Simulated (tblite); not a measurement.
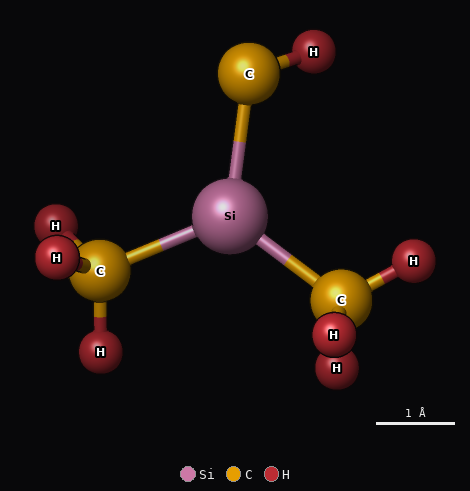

*The input geometry (ball-and-stick view, seen at a tilt).*

Bond lengths as drawn: C–H 1.07 to 1.13 Å and C–Si 1.82 to 1.86 Å.

**Geometry relaxation, with input and output: C₃H₇Si (charge +1) (part 1 of 4)**

System: C₃H₇Si, charge +1.
Method: GFN2-xTB geometry optimisation, gas phase (tblite 0.8.0).

## Input file
```
{"job": {"kind": "relax", "xc": "GFN2-xTB", "basis": "xTB"}, "charge": 1, "multiplicity": 1}
Si     0.073200     0.396400     0.454000
C     -1.318400     1.427000    -0.234500
C     -0.274700    -0.914900     1.689800
C      1.780200     0.782700    -0.042500
H     -1.204800     1.539300    -1.291200
H     -1.183000    -1.503800     1.380700
H      0.568400    -1.562200     1.854700
H     -0.547100    -0.409200     2.649000
H      2.358600    -0.167900    -0.199600
H      1.843500     1.423900    -0.894100
H      2.269400     1.270700     0.823600
```

The first line tells a small driver script what to run in tblite; the rest is the geometry in Å.

Machine: 1 CPU thread, shared host.

Command:
```bash
OMP_NUM_THREADS=1 python <driver script> task.json out
```

## Log
```
step      E/eV     max force
  0    -301.97792    2.239
  1    -302.13158    0.586
  2    -302.15617    0.599
  3    -302.20368    0.619
  4    -302.25939    0.920
  5    -302.30554    0.860
  6    -302.33625    0.600
  7    -302.36819    0.550
  8    -302.38512    0.463
  9    -302.40349    0.484
 10    -302.41519    0.358
 11    -302.42067    0.207
 12    -302.42346    0.167
 13    -302.42622    0.201
 14    -302.42927    0.173
 15    -302.43350    0.145
 16    -302.43470    0.108
 17    -302.43635    0.123
 18    -302.43784    0.125
 19    -302.44028    0.156
 20    -302.44313    0.160
 21    -302.44672    0.170
 22    -302.45081    0.267
 23    -302.45605    0.334
 24    -302.46455    0.426
 25    -302.48230    0.808
 26    -302.52092    1.424
 27    -302.57312    1.547
 28    -302.63690    1.334
 29    -302.73168    1.559
 30    -302.77429    2.732
 31    -302.73965    4.687
 32    -303.04787    1.605
 33    -303.20679    1.375
 34    -303.32082    2.330
 35    -303.68486    2.143
 36    -304.12184    1.734
 37    -304.24721    1.627
 38    -304.36147    0.780
 39    -304.41948    0.558
 40    -304.45489    0.648
 41    -304.50293    0.726
 42    -304.53157    0.556
 43    -304.55484    0.424
 44    -304.57581    0.441
 45    -304.60079    0.389
 46    -304.63024    0.544
 47    -304.66508    0.606
 48    -304.70783    0.712
 49    -304.76198    0.964
 50    -304.81733    0.770
 51    -304.85795    0.511
 52    -304.87995    0.503
 53    -304.88629    0.904
 54    -304.91432    0.460
 55    -304.95029    0.439
 56    -304.99066    0.692
 57    -305.02052    0.710
 58    -305.04643    0.501
 59    -305.06340    0.325
 60    -305.07895    0.417
 61    -305.09023    0.321
 62    -305.09823    0.322
 63    -305.10512    0.251
 64    -305.11022    0.208
 65    -305.11554    0.255
 66    -305.12308    0.265
 67    -305.12885    0.164
 68    -305.13145    0.113
 69    -305.13270    0.084
 70    -305.13340    0.088
 71    -305.13380    0.049
 72    -305.13404    0.046
 73    -305.13416    0.030
 74    -305.13427    0.031
 75    -305.13442    0.034
 76    -305.13462    0.051
 77    -305.13490    0.060
 78    -305.13520    0.055
 79    -305.13551    0.052
 80    -305.13583    0.062
 81    -305.13621    0.066
 82    -305.13656    0.058
 83    -305.13681    0.041
 84    -305.13700    0.037
 85    -305.13725    0.049
 86    -305.13773    0.077
 87    -305.13860    0.087
 88    -305.13975    0.101
 89    -305.14072    0.118
 90    -305.14197    0.121
 91    -305.14398    0.198
 92    -305.14058    0.398
 93    -305.14737    0.140
 94    -305.14955    0.132
 95    -305.14095    0.739
 96    -305.15605    0.178
 97    -305.15838    0.135
 98    -305.15141    0.585
 99    -305.16234    0.111
100    -305.16394    0.130
101    -305.16617    0.222
102    -305.16728    0.126
103    -305.16807    0.051
104    -305.16862    0.043
105    -305.16932    0.064
106    -305.17023    0.127
107    -305.17108    0.105
108    -305.17186    0.040
109    -305.17206    0.045
110    -305.17218    0.023
111    -305.17229    0.057
112    -305.17242    0.024
113    -305.17248    0.010
114    -305.17250    0.012
115    -305.17250    0.005
```

## Trajectory as extended XYZ (Å, eV, eV/Å), 72 of the 116 frames kept, from step=0 to step=115
```
11
Properties=species:S:1:pos:R:3:forces:R:3 step=0 energy=-301.97792
Si    0.0732    0.3964    0.4540   -1.9450   0.5200  -0.6160
C    -1.3184    1.4270   -0.2345    0.8180  -0.2940   0.9740
C    -0.2747   -0.9149    1.6898   -1.5470  -0.2720   0.7910
C     1.7802    0.7827   -0.0425    1.9640  -0.5800   0.9040
H    -1.2048    1.5393   -1.2912   -0.4350   0.0800  -0.9330
H    -1.1830   -1.5038    1.3807    0.8800   0.3170   0.4060
H     0.5684   -1.5622    1.8547    0.1880  -0.3770   0.1220
H    -0.5471   -0.4092    2.6490    0.1810  -0.4860  -0.5200
H     2.3586   -0.1679   -0.1996   -0.3920   0.7950  -0.1070
H     1.8435    1.4239   -0.8941    0.2510   0.3240  -0.5300
H     2.2694    1.2707    0.8236    0.0370  -0.0270  -0.4900
11
Properties=species:S:1:pos:R:3:forces:R:3 step=2 energy=-302.15617
Si    0.0348    0.4038    0.4407   -0.0770  -0.2150  -0.0680
C    -1.2987    1.4271   -0.2230    0.2880   0.3960  -0.2950
C    -0.3013   -0.9224    1.7058    0.0840  -0.0200   0.0210
C     1.8152    0.7756   -0.0266   -0.0680   0.1590   0.0850
H    -1.2213    1.5404   -1.3074   -0.5880  -0.0060  -0.1120
H    -1.1657   -1.5006    1.3912   -0.0040  -0.2340   0.1800
H     0.5672   -1.5684    1.8570   -0.1850  -0.0450   0.0300
H    -0.5444   -0.4205    2.6410   -0.0500  -0.1360   0.1450
H     2.3527   -0.1537   -0.2040    0.0570   0.0030  -0.1410
H     1.8514    1.4270   -0.9013    0.2220  -0.1070   0.0810
H     2.2756    1.2737    0.8164    0.3210   0.2050   0.0750
11
Properties=species:S:1:pos:R:3:forces:R:3 step=3 energy=-302.20368
Si    0.0147    0.3974    0.4315    0.5000  -0.3420   0.1290
C    -1.2771    1.4453   -0.2337    0.1750   0.4910  -0.3220
C    -0.3075   -0.9281    1.7139    0.2910   0.1840  -0.2280
C     1.8259    0.7812   -0.0178   -0.4270   0.1280   0.0230
H    -1.2553    1.5403   -1.3170   -0.5680   0.0200  -0.1880
H    -1.1582   -1.5096    1.4041   -0.3080  -0.3890   0.0680
H     0.5566   -1.5720    1.8590    0.0080  -0.1130   0.0500
H    -0.5457   -0.4316    2.6441   -0.0930   0.0070   0.3350
H     2.3534   -0.1481   -0.2125    0.0540  -0.0750  -0.0540
H     1.8650    1.4223   -0.8994    0.1580  -0.0500   0.0970
H     2.2936    1.2849    0.8176    0.2110   0.1380   0.0890
11
Properties=species:S:1:pos:R:3:forces:R:3 step=5 energy=-302.30554
Si   -0.0165    0.3685    0.4114    0.8260   0.0990   0.2180
C    -1.2001    1.5192   -0.2792    0.3090   0.1380  -0.4500
C    -0.3176   -0.9368    1.7270    0.1400   0.0760  -0.2300
C     1.8402    0.7986    0.0081   -0.4710  -0.0510  -0.1530
H    -1.3823    1.5420   -1.3558   -0.3090   0.0510   0.1330
H    -1.1529   -1.5545    1.4442   -0.4160  -0.2590  -0.0470
H     0.5334   -1.5906    1.8683    0.3090  -0.1000   0.0510
H    -0.5534   -0.4622    2.6695   -0.0490   0.1280   0.2350
H     2.3547   -0.1320   -0.2356   -0.0300  -0.0580   0.2350
H     1.9098    1.4100   -0.8899   -0.0690   0.1610   0.0790
H     2.3502    1.3197    0.8218   -0.2410  -0.1840  -0.0720
11
Properties=species:S:1:pos:R:3:forces:R:3 step=6 energy=-302.33625
Si   -0.0103    0.3647    0.4098    0.5100   0.2850   0.1360
C    -1.1735    1.5395   -0.2993    0.4280  -0.0870  -0.2800
C    -0.3191   -0.9388    1.7270   -0.0060  -0.0850  -0.0460
C     1.8365    0.8016    0.0115   -0.2370  -0.0640  -0.1470
H    -1.4204    1.5435   -1.3626   -0.2110   0.0390   0.1450
H    -1.1585   -1.5700    1.4538   -0.2060  -0.0540  -0.0260
H     0.5335   -1.5971    1.8716    0.2190   0.0010   0.0210
H    -0.5561   -0.4679    2.6796    0.0100   0.0550   0.0080
H     2.3541   -0.1283   -0.2366   -0.0470  -0.0370   0.2620
H     1.9197    1.4103   -0.8860   -0.1210   0.1950   0.0390
H     2.3593    1.3245    0.8210   -0.3380  -0.2460  -0.1120
11
Properties=species:S:1:pos:R:3:forces:R:3 step=8 energy=-302.38512
Si    0.0198    0.3742    0.4169   -0.3410   0.0640   0.1340
C    -1.1156    1.5575   -0.3359    0.4150  -0.1960  -0.0640
C    -0.3211   -0.9464    1.7258   -0.0980  -0.1300   0.1330
C     1.8233    0.8023    0.0066    0.3000  -0.0250  -0.1330
H    -1.4775    1.5470   -1.3638   -0.0610  -0.0080   0.1490
H    -1.1739   -1.5885    1.4635    0.1840   0.2480  -0.0100
H     0.5438   -1.6028    1.8761   -0.0380   0.1400  -0.0350
H    -0.5579   -0.4726    2.6890    0.0750  -0.0780  -0.2620
H     2.3506   -0.1265   -0.2230   -0.0360  -0.0340   0.1360
H     1.9237    1.4217   -0.8797   -0.1330   0.1540  -0.0600
H     2.3502    1.3163    0.8145   -0.2670  -0.1350   0.0120
11
Properties=species:S:1:pos:R:3:forces:R:3 step=10 energy=-302.41519
Si    0.0263    0.3793    0.4349   -0.2860  -0.2150   0.0170
C    -1.0555    1.5574   -0.3654    0.1090   0.0310  -0.1100
C    -0.3222   -0.9545    1.7281    0.0660   0.0510   0.0220
C     1.8251    0.8010   -0.0076    0.0050  -0.0150  -0.0190
H    -1.5142    1.5487   -1.3529    0.0710  -0.0200   0.1530
H    -1.1769   -1.5854    1.4654    0.1270   0.1380  -0.0640
H     0.5508   -1.5976    1.8765   -0.0430   0.0410  -0.0240
H    -0.5550   -0.4774    2.6816    0.0130  -0.0170   0.0030
H     2.3473   -0.1315   -0.2047    0.0450  -0.0870  -0.0770
H     1.9153    1.4401   -0.8801   -0.0520   0.0200  -0.0780
H     2.3244    1.3018    0.8142   -0.0560   0.0730   0.1770
11
Properties=species:S:1:pos:R:3:forces:R:3 step=11 energy=-302.42067
Si    0.0206    0.3760    0.4392   -0.0880  -0.1730  -0.0730
C    -1.0428    1.5562   -0.3718    0.0890   0.0930  -0.0130
C    -0.3209   -0.9548    1.7290    0.0880   0.0750   0.0070
C     1.8260    0.8000   -0.0112   -0.1100  -0.0100   0.0370
H    -1.5167    1.5485   -1.3468    0.0380  -0.0150   0.0200
H    -1.1742   -1.5802    1.4634    0.0420   0.0480  -0.0750
H     0.5513   -1.5950    1.8757    0.0140  -0.0170  -0.0060
H    -0.5538   -0.4783    2.6792   -0.0080   0.0170   0.1080
H     2.3477   -0.1348   -0.2025    0.0280  -0.0370  -0.1020
H     1.9115    1.4445   -0.8824   -0.0320  -0.0440  -0.0200
H     2.3168    1.2999    0.8181   -0.0610   0.0630   0.1190
11
Properties=species:S:1:pos:R:3:forces:R:3 step=13 energy=-302.42622
Si    0.0094    0.3642    0.4373    0.1370   0.0120  -0.1460
C    -1.0232    1.5624   -0.3814    0.0860   0.1010   0.0970
C    -0.3167   -0.9525    1.7323    0.0210   0.0100   0.0510
C     1.8228    0.7986   -0.0113   -0.1020  -0.0290   0.0420
H    -1.5204    1.5476   -1.3400    0.0120  -0.0030  -0.1200
H    -1.1684   -1.5737    1.4592   -0.0240  -0.0260  -0.0440
H     0.5522   -1.5943    1.8752    0.0760  -0.0530   0.0210
H    -0.5530   -0.4796    2.6830    0.0020   0.0230   0.1110
H     2.3488   -0.1379   -0.2065   -0.0360   0.0890  -0.0570
H     1.9073    1.4454   -0.8848   -0.0320  -0.0970   0.0810
H     2.3067    1.3018    0.8270   -0.1400  -0.0270  -0.0360
11
Properties=species:S:1:pos:R:3:forces:R:3 step=15 energy=-302.43350
Si    0.0080    0.3520    0.4257   -0.0130   0.0550   0.0300
C    -0.9962    1.5777   -0.3904    0.0270   0.0510   0.0570
C    -0.3104   -0.9499    1.7396   -0.0330  -0.0560   0.0200
C     1.8115    0.7938   -0.0097    0.0470  -0.0290  -0.0250
H    -1.5207    1.5465   -1.3365    0.0570   0.0140  -0.0960
H    -1.1635   -1.5678    1.4510    0.0350  -0.0110   0.0550
H     0.5594   -1.5970    1.8764   -0.0050   0.0120   0.0380
H    -0.5515   -0.4793    2.6952    0.0460  -0.0330  -0.0490
H     2.3474   -0.1344   -0.2146   -0.0150   0.0660  -0.0030
H     1.8992    1.4397   -0.8811   -0.0250  -0.0150   0.0350
H     2.2823    1.3008    0.8343   -0.1200  -0.0530  -0.0610
11
Properties=species:S:1:pos:R:3:forces:R:3 step=16 energy=-302.43470
Si    0.0083    0.3506    0.4245   -0.0580   0.0330   0.0650
C    -0.9917    1.5802   -0.3903    0.0140   0.0510   0.0360
C    -0.3090   -0.9498    1.7409   -0.0190  -0.0420  -0.0020
C     1.8092    0.7920   -0.0105    0.0290  -0.0180  -0.0320
H    -1.5169    1.5464   -1.3365    0.0620   0.0190  -0.0860
H    -1.1622   -1.5658    1.4492    0.0290  -0.0270   0.0690
H     0.5613   -1.5968    1.8771   -0.0170   0.0140   0.0400
H    -0.5503   -0.4791    2.6964    0.0450  -0.0360  -0.0550
H     2.3469   -0.1332   -0.2158    0.0090   0.0240  -0.0080
H     1.8960    1.4386   -0.8800   -0.0150   0.0120   0.0020
H     2.2737    1.2989    0.8350   -0.0800  -0.0300  -0.0290
11
Properties=species:S:1:pos:R:3:forces:R:3 step=18 energy=-302.43784
Si    0.0046    0.3484    0.4260   -0.0970  -0.0020   0.0640
C    -0.9835    1.5884   -0.3865   -0.0120   0.0530  -0.0580
C    -0.3052   -0.9510    1.7431    0.0280  -0.0020  -0.0380
C     1.8031    0.7866   -0.0148   -0.0760   0.0140  -0.0260
H    -1.4987    1.5475   -1.3410    0.0830   0.0330  -0.0200
H    -1.1575   -1.5622    1.4480   -0.0260  -0.0950   0.0770
H     0.5654   -1.5956    1.8810    0.0010  -0.0170   0.0310
H    -0.5445   -0.4796    2.6964    0.0150  -0.0130   0.0060
H     2.3472   -0.1306   -0.2201    0.0430  -0.0660  -0.0190
H     1.8863    1.4369   -0.8785    0.0080   0.0630  -0.0640
H     2.2482    1.2932    0.8363    0.0320   0.0330   0.0460
11
Properties=species:S:1:pos:R:3:forces:R:3 step=19 energy=-302.44028
Si   -0.0023    0.3475    0.4289   -0.0850   0.0050   0.0130
C    -0.9776    1.5978   -0.3846   -0.0090   0.0310  -0.1200
C    -0.3022   -0.9529    1.7441    0.0310   0.0020  -0.0270
C     1.7969    0.7828   -0.0186   -0.1060   0.0330  -0.0130
H    -1.4821    1.5496   -1.3472    0.1020   0.0430   0.0380
H    -1.1542   -1.5635    1.4510   -0.0520  -0.1270   0.0740
H     0.5680   -1.5955    1.8857    0.0300  -0.0400   0.0120
H    -0.5391   -0.4812    2.6963   -0.0100   0.0090   0.0540
H     2.3488   -0.1296   -0.2246    0.0110  -0.0660  -0.0090
H     1.8797    1.4372   -0.8789    0.0110   0.0670  -0.0690
H     2.2296    1.2899    0.8379    0.0770   0.0440   0.0470
11
Properties=species:S:1:pos:R:3:forces:R:3 step=21 energy=-302.44672
Si   -0.0269    0.3470    0.4361   -0.0330   0.0230  -0.1020
C    -0.9544    1.6291   -0.3918    0.0590  -0.0760  -0.1340
C    -0.2957   -0.9612    1.7470   -0.0260  -0.0280   0.0510
C     1.7775    0.7765   -0.0282   -0.0490   0.0690   0.0140
H    -1.4428    1.5591   -1.3650    0.1280   0.0600   0.0940
H    -1.1485   -1.5802    1.4694   -0.0200  -0.1060   0.0640
H     0.5755   -1.5991    1.8995    0.0620  -0.0380  -0.0620
H    -0.5258   -0.4879    2.6999   -0.0480   0.0300   0.0860
H     2.3511   -0.1274   -0.2364   -0.1530   0.0360   0.0380
H     1.8664    1.4417   -0.8824   -0.0160   0.0180  -0.0040
H     2.1892    1.2845    0.8418    0.0960   0.0110  -0.0440
11
Properties=species:S:1:pos:R:3:forces:R:3 step=23 energy=-302.45605
Si   -0.0611    0.3474    0.4404    0.0450  -0.0680  -0.0550
C    -0.9121    1.6658   -0.4169    0.1700  -0.1750   0.0820
C    -0.2921   -0.9753    1.7540   -0.0810  -0.0320   0.1050
C     1.7518    0.7772   -0.0380    0.0370   0.0780   0.0330
H    -1.4003    1.5767   -1.3842    0.0940   0.0570  -0.0640
H    -1.1442   -1.6157    1.5039    0.0930   0.0230   0.0380
H     0.5868   -1.6073    1.9120    0.0110   0.0530  -0.1420
H    -0.5142   -0.4976    2.7107   -0.0410  -0.0010   0.0070
H     2.3409   -0.1218   -0.2466   -0.3070   0.1190   0.0580
H     1.8541    1.4512   -0.8872   -0.0650  -0.0370   0.0670
H     2.1559    1.2814    0.8418    0.0430  -0.0170  -0.1300
11
Properties=species:S:1:pos:R:3:forces:R:3 step=24 energy=-302.46455
Si   -0.0870    0.3445    0.4421    0.0810  -0.1440   0.0460
C    -0.8740    1.6883   -0.4365    0.2380  -0.2240   0.2740
C    -0.2904   -0.9864    1.7620   -0.0840  -0.0080   0.0910
C     1.7303    0.7808   -0.0451    0.0430   0.0750   0.0440
H    -1.3616    1.5927   -1.3985    0.0600   0.0470  -0.2250
H    -1.1389   -1.6435    1.5316    0.1460   0.1040   0.0160
H     0.5969   -1.6124    1.9168   -0.0410   0.1230  -0.1710
H    -0.5069   -0.5042    2.7208   -0.0240  -0.0330  -0.0520
H     2.3234   -0.1156   -0.2525   -0.3420   0.0990   0.0380
H     1.8417    1.4587   -0.8902   -0.0900  -0.0400   0.0740
H     2.1318    1.2790    0.8394    0.0130   0.0000  -0.1360
```

Run time: the GFN2-xTB geometry optimisation behind this (11 atoms in its input) took 0.35 s (wall time) on one thread of Arm Neoverse V2. The machine was shared, so the time is rough.
